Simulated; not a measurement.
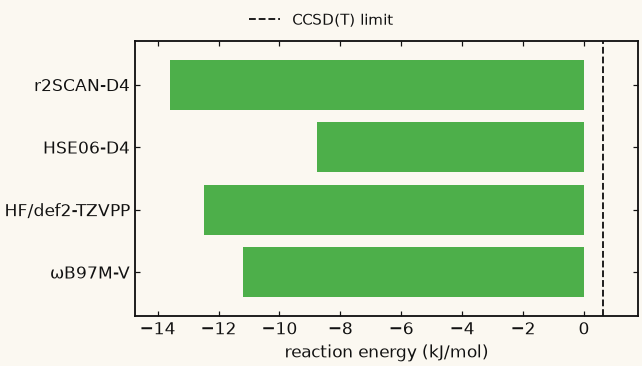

Electronic reaction energy of InSiH₃OF₂ ([F][In]([F])[O][SiH3]) + HF (F) → InF₃ ([F][In]([F])[F]) + SiH₄O (O[SiH3]) (SMILES in brackets) at several levels (functionals in def2-TZVPP unless a basis is named), isolated molecules at PBE0-D4 triple-zeta geometries, minima by their frequencies, no zero-point or thermal terms. The line is frozen-core CCSD(T) at the basis limit (MP2 extrapolated from triple and quadruple zeta, plus CCSD(T) less MP2 in a smaller set). Core potentials past Kr.

**What range do the values span, the line included?**

From −13.6 kJ/mol (r2SCAN-D4) to 0.6 kJ/mol (CCSD(T) limit).

**Give the values.**

| level | kJ/mol | less CCSD(T) limit |
| --- | --- | --- |
| r2SCAN-D4 | −13.6 | −14.2 |
| HSE06-D4 | −8.8 | −9.4 |
| HF/def2-TZVPP | −12.5 | −13.1 |
| ωB97M-V | −11.2 | −11.8 |
| CCSD(T) limit | 0.6 | 0.0 |

Note: outer-core shells are correlated without core-valence functions, which makes the correlated values less sure; spin-orbit coupling is left out, and with In it can shift these values; one conformer of each flexible molecule.
